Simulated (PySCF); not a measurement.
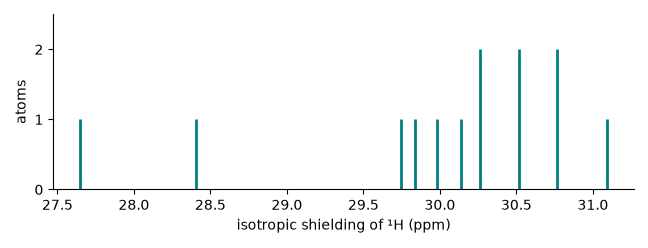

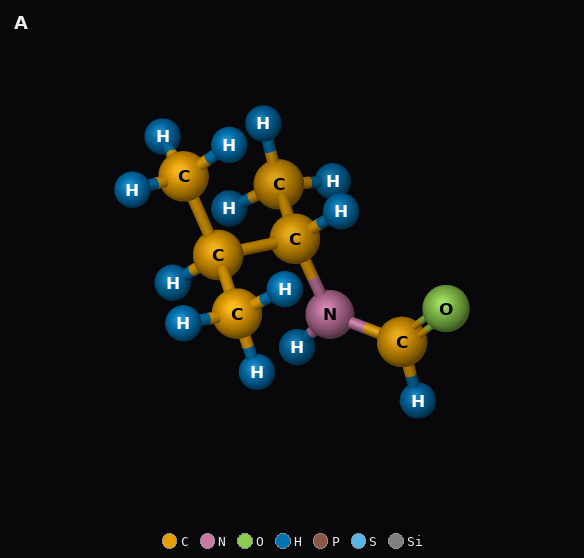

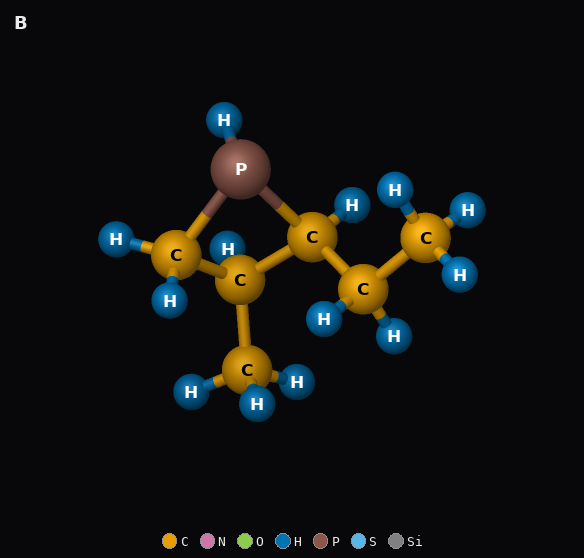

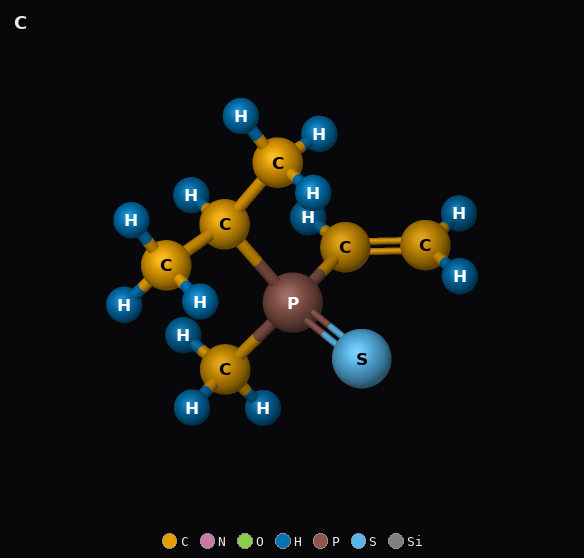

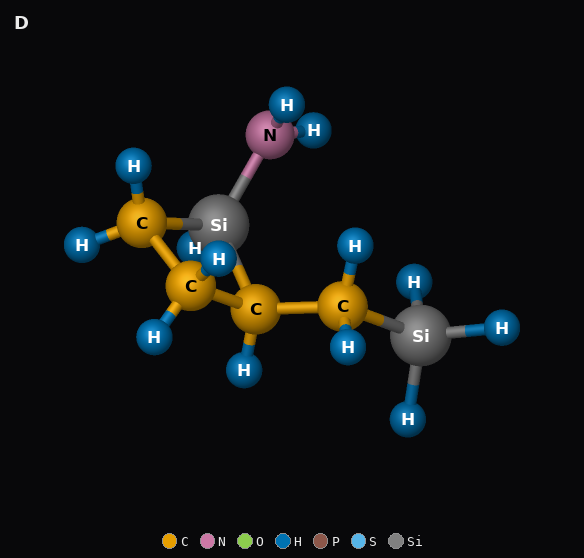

The sticks are computed shieldings of one of the molecules, for one fixed geometry (GFN2-xTB) with near-equal lines merged to their mean. Low shielding means a high chemical shift. Method: GIAO PBE0/pcSseg-1 NMR shielding, non-relativistic, gas phase (PySCF 2.14.0).

Question: Match the spectrum to a structure.

Answer: B, `CC[C@@H]1PC[C@@H]1C`. Its 13 H atoms give lines at 27.64, 28.40, 29.74, 29.84, 29.98, 30.14, 30.26 (2 atoms), 30.51 (2 atoms), 30.77 (2 atoms), 31.10 ppm.

The geometry is semi-empirical. Around P, Si such bond lengths and angles can be off by a tenth of an ångström or more and by several degrees, and values that hang on the shape move with them.

Timing: 4 timed runs behind this (PBE0/pcSseg-1 NMR shielding; inputs of 20 to 21 atoms) needed 28 to 60 s of wall time each, on one thread of various Arm Neoverse and Intel Xeon processors. The hosts were shared, so the times are rough.
